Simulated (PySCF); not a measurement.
**C2H2S (ethynethiol) at CAM-B3LYP/def2-SVPD**

Aim: the vertical electron affinity of C2H2S (ethynethiol) at CAM-B3LYP/def2-SVPD, from 2 runs. Input form: a Python script.

The results are computed with PySCF 2.14.0.

4 further runs of the same task are left out: 2 that didn't finish, 2 set aside as unsound or not needed.

## 1. The structure to begin with

The species is C2H2S (5 atoms), meant as a singlet with charge 0. SMILES: `C#CS`. Geometry: relaxed at PBE0-D4/def2-TZVP.

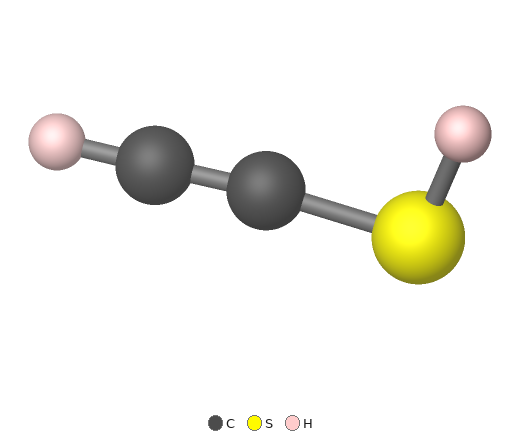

The structure, seen from a chosen angle (carbon dark grey, sulfur yellow, hydrogen pink).

## 2. The energy at CAM-B3LYP/def2-SVPD

File input.xyz:

```xyz
5
C2H2S
C     -1.196800    -0.342000     0.001900
C      0.000700    -0.223700     0.026100
S      1.678900    -0.197600     0.083400
H     -2.256800    -0.433400    -0.021800
H      1.823900     1.123100    -0.131000
```

File run.py:

```python
from pyscf import gto, dft

mol = gto.Mole()
mol.atom = 'input.xyz'
mol.verbose = 3
mol.spin = 0
mol.max_memory = 1860
mol.basis = 'def2-svpd'
mol.build()

mf = dft.RKS(mol)
mf.xc = 'cam-b3lyp'
mf.grids.level = 5
mf.conv_tol = 1e-10
mf.kernel()
if not mf.converged:
    mf = mf.newton().run(mf.mo_coeff, mf.mo_occ)

energy = mf.e_tot
print('Final energy', energy)
```

The run is started by

```sh
$ OMP_NUM_THREADS=1 python run.py
```

Log:

```text
converged SCF energy = -475.309460286389
Final energy -475.30946028638925
```

Run time: 25 s. Hardware: 1 thread of Arm Neoverse V1, shared host; peak memory 0.39 GiB.

## 3. The doublet anion at the same level

File input.py:

```python
from pyscf import gto, dft

molecule = gto.M(
    atom='''
C       -1.196800      -0.342000       0.001900
C        0.000700      -0.223700       0.026100
S        1.678900      -0.197600       0.083400
H       -2.256800      -0.433400      -0.021800
H        1.823900       1.123100      -0.131000
''',
    verbose=4,
    spin=1,
    max_memory=1860,
    basis='def2-svpd',
    charge=-1,
)

myscf = dft.UKS(molecule, xc='cam-b3lyp')
myscf.conv_tol = 1e-10
myscf.grids.level = 5
myscf.kernel()
if not myscf.converged:
    myscf = myscf.newton().run(myscf.mo_coeff, myscf.mo_occ)

e_tot = myscf.e_tot
print('E = %.10f Eh' % e_tot)
```

The run is started by

```sh
$ OMP_NUM_THREADS=1 python input.py
```

Log:

```text
PySCF version 2.14.0

[INPUT] num. atoms = 5
[INPUT] num. electrons = 31
[INPUT] charge = -1
[INPUT] spin (= nelec alpha-beta = 2S) = 1
[INPUT] symmetry False subgroup None
[INPUT] Mole.unit = angstrom
[INPUT] Symbol           X                Y                Z      unit          X                Y                Z       unit  Magmom
[INPUT]  1 C     -1.196800000000  -0.342000000000   0.001900000000 AA   -2.261624225879  -0.646286334601   0.003590479637 Bohr   0.0
[INPUT]  2 C      0.000700000000  -0.223700000000   0.026100000000 AA    0.001322808287  -0.422731734065   0.049321851851 Bohr   0.0
[INPUT]  3 S      1.678900000000  -0.197600000000   0.083400000000 AA    3.172661190532  -0.373409882214   0.157603158789 Bohr   0.0
[INPUT]  4 H     -2.256800000000  -0.433400000000  -0.021800000000 AA   -4.264733917918  -0.819007302386  -0.041196029516 Bohr   0.0
[INPUT]  5 H      1.823900000000   1.123100000000  -0.131000000000 AA    3.446671478594   2.122351410499  -0.247554122318 Bohr   0.0

nuclear repulsion = 78.9993816132217
number of shells = 35
number of NR pGTOs = 125
number of NR cGTOs = 83
basis = def2-svpd
ecp = {}

[... 34 lines left out ...]
WARN: HOMO -0.0263024209130158 >= LUMO -0.0263024209130167
[... 86 lines left out ...]
converged SCF energy = -475.260485461471  <S^2> = 0.75132763  2S+1 = 2.0013272
E = -475.2604854615 Eh
```

Run time: 53 s. Hardware: 1 thread of Arm Neoverse V1, shared host; peak memory 0.41 GiB.

## 4. What came out

Level: CAM-B3LYP/def2-SVPD.

| quantity | value |
| --- | --- |
| singlet C2H2S: total energy | -475.30946 Eh |
| singlet C2H2S: dipole moment | 0.84 D |
| singlet C2H2S: HOMO energy | -8.28 eV |
| singlet C2H2S: LUMO energy | 0.62 eV |
| singlet C2H2S: HOMO–LUMO gap | 8.90 eV |
| doublet anion: total energy | -475.26049 Eh |
| doublet anion: HOMO energy (highest over α and β) | 2.02 eV |
| doublet anion: LUMO energy (lowest over α and β) | 4.77 eV |
| doublet anion: ⟨S²⟩ | 0.751 |
| vertical electron affinity (to the doublet anion) | -1.333 eV |

What this shows: The anion lies 1.33 eV (31 kcal/mol) above the neutral: the electron isn't bound at this level, and such a value depends on the basis. The HOMO (doublet anion) lies at positive energy, 2.02 eV; only total energies tell whether the electron is bound.
